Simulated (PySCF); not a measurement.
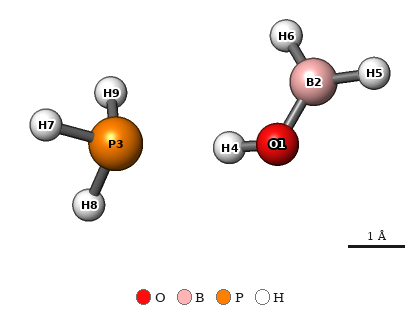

Figure 1. The structure as given in the input (ball-and-stick view, seen at a tilt; atoms are numbered from 1 in the order of the input). Sticks are drawn by distance; a stretched bond gets none, so the picture shows separate pieces.

**BPH6O: excited-state calculation**

- system: BPH6O
- method: TDDFT LDA/def2-SVPD, vertical, gas phase, core orbitals frozen in the response (PySCF 2.14.0)

The geometry comes from this level: PBE0-D3(BJ)/def2-SVP.

Input
```
{"job": {"kind": "uv", "xc": "LDA", "basis": "def2-SVPD", "ip": true}, "charge": 0, "multiplicity": 1}
O     -1.368118    -0.967706    -0.603753
B     -2.175299    -0.407552     0.306297
P      1.728209     0.310822    -0.185864
H     -0.456117    -0.630093    -0.561050
H     -3.329655    -0.773177     0.325020
H     -1.759046     0.434849     1.081097
H      2.300438     1.344927    -0.980328
H      2.910436    -0.481703    -0.139299
H      1.963503     0.962402     1.057957
```

The first line tells a small driver script what to run in PySCF; the rest is the geometry in Å.

Launch command:
```bash
OMP_NUM_THREADS=1 python <driver script> task.json out
```

Output
```
coarse grid: 7520 points
cycle   1  E = -442.5817551950  dE = -8.493e-02  |g| = 6.605e-01  |ddm| = 3.005e+00
cycle   2  E = -442.1082471156  dE =  4.735e-01  |g| = 1.644e+00  |ddm| = 1.570e+00
cycle   3  E = -442.6637175921  dE = -5.555e-01  |g| = 1.455e-01  |ddm| = 1.104e+00
cycle   4  E = -442.6696583203  dE = -5.941e-03  |g| = 4.715e-02  |ddm| = 2.439e-01
cycle   5  E = -442.6702973751  dE = -6.391e-04  |g| = 7.459e-03  |ddm| = 7.335e-02
cycle   6  E = -442.6703142635  dE = -1.689e-05  |g| = 1.659e-03  |ddm| = 1.254e-02
cycle   7  E = -442.6703150777  dE = -8.142e-07  |g| = 4.499e-04  |ddm| = 2.560e-03
final grid: 66576 points
cycle   8  E = -442.7333312559  dE = -2.211e-05  |g| = 3.511e-03  |ddm| = 3.284e-02
cycle   9  E = -442.7333226857  dE =  8.570e-06  |g| = 7.544e-03  |ddm| = 9.101e-03
cycle  10  E = -442.7333337208  dE = -1.104e-05  |g| = 7.472e-04  |ddm| = 5.605e-03
cycle  11  E = -442.7333338517  dE = -1.309e-07  |g| = 2.241e-04  |ddm| = 1.321e-03
cycle  12  E = -442.7333338692  dE = -1.755e-08  |g| = 1.526e-05  |ddm| = 3.714e-04
cycle  13  E = -442.7333338693  dE = -6.867e-11  |g| = 5.292e-06  |ddm| = 3.326e-05
```

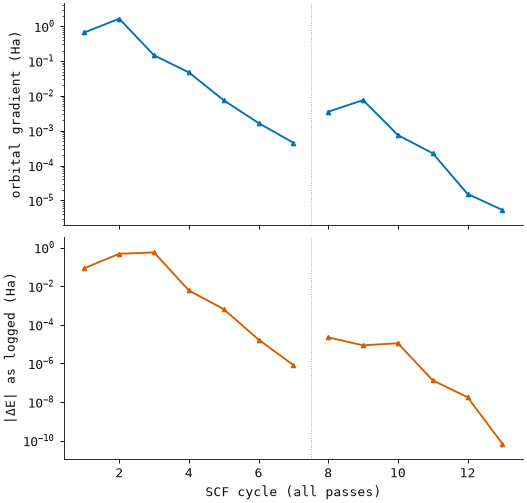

Figure 2. Convergence of the self-consistent field: orbital gradient and size of the energy change against the SCF cycle. The dotted line marks the change from a coarse to the final integration grid. The first 7 cycles use a coarse grid, the final grid takes over at cycle 8, and the field converges after 13 cycles in all.

```
converged SCF energy = -442.7333338693

Static polarisability (au): isotropic 55.691, principal 46.166 51.960 68.947

Singlet excitations
state   eV       nm        f      main configurations
  1   5.7078    217.2   0.00003   H->L 0.97
  2   6.1206    202.6   0.00445   H->L+1 0.94
  3   6.1575    201.4   0.00228   H->L+2 0.94
  4   6.2018    199.9   0.00052   H-1->L 0.92
  5   6.2741    197.6   0.01038   H->L+3 0.99
  6   7.0570    175.7   0.19460   H-1->L+3 0.93
  7   7.3122    169.6   0.04128   H-1->L+1 0.91
  8   7.3389    168.9   0.04631   H-1->L+2 0.86
  9   7.8318    158.3   0.02646   H->L+4 0.99
 10   8.0831    153.4   0.09884   H->L+5 0.93

Triplet excitations (Tamm-Dancoff, eV): 5.2500 5.9650 5.9853 6.1112
Vertical ionisation energy (delta-SCF) = 10.8241 eV
Vertical electron affinity (delta-SCF) = -1.6413 eV
```

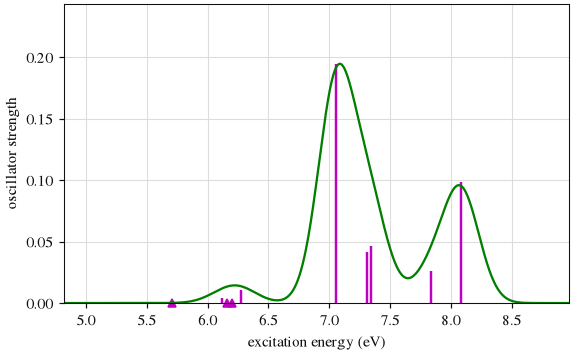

Figure 3. Computed excitations as sticks (degenerate states added up, dark ones marked on the axis), with a Gaussian envelope of 0.35 eV full width at half maximum, scaled to the tallest. Of the 10 states the lowest lies at 5.71 eV (f = 0.000); the strongest line is at 7.06 eV, or 176 nm (f = 0.195).

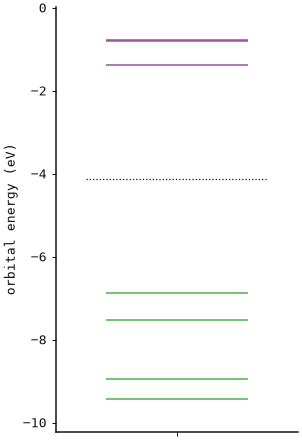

Figure 4. Orbital energies near the frontier; the dotted line parts filled from empty levels, and levels within 0.02 eV of each other stand side by side. Highest filled −6.88 eV, lowest empty −1.38 eV, 5.50 eV apart.

Summary

- outcome: converged
- total energy: −442.733334 hartree
- HOMO: −6.88 eV
- LUMO: −1.38 eV
- dipole moment: 3.46 D
- mean polarisability: 55.69 a.u.
- vertical ionisation energy: 10.82 eV
- vertical electron affinity: −1.64 eV
- lowest singlet excitation: 5.71 eV
- hardware: 1 CPU thread, shared host
- wall time: 18 s
- peak memory: 0.44 GiB

Hardware: one thread of Arm Neoverse V1. The machine was shared with other jobs.
